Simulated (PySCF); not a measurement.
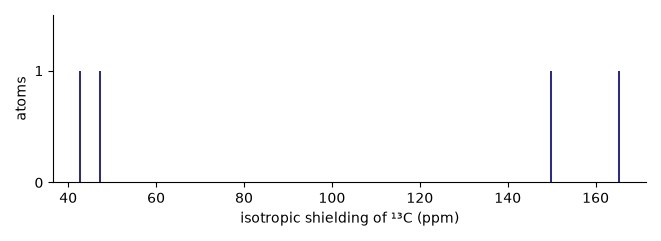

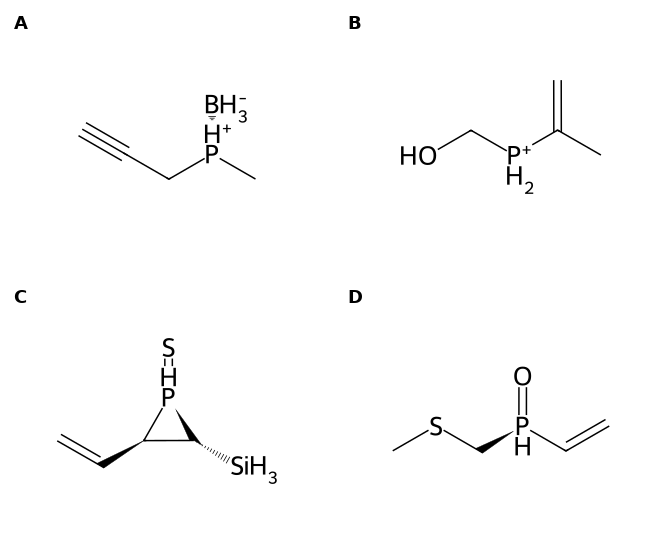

The sticks are computed shieldings of one of the molecules, for one fixed geometry (GFN2-xTB) with near-equal lines merged to their mean. Low shielding means a high chemical shift. Method: GIAO PBE0/pcSseg-1 NMR shielding, non-relativistic, gas phase (PySCF 2.14.0).

> Match the spectrum to a structure.

D, `C=C[P@H](=O)CSC`. Its 4 C atoms give lines at 42.7, 47.3, 149.8, 165.3 ppm.

The geometry is semi-empirical. Around B, P, Si such bond lengths and angles can be off by a tenth of an ångström or more and by several degrees, and values that hang on the shape move with them.

Time and hardware: 4 timed runs behind this (PBE0/pcSseg-1 NMR shielding; inputs of 16 atoms) took 38 to 84 s of wall time each, on one thread (processor not recorded).
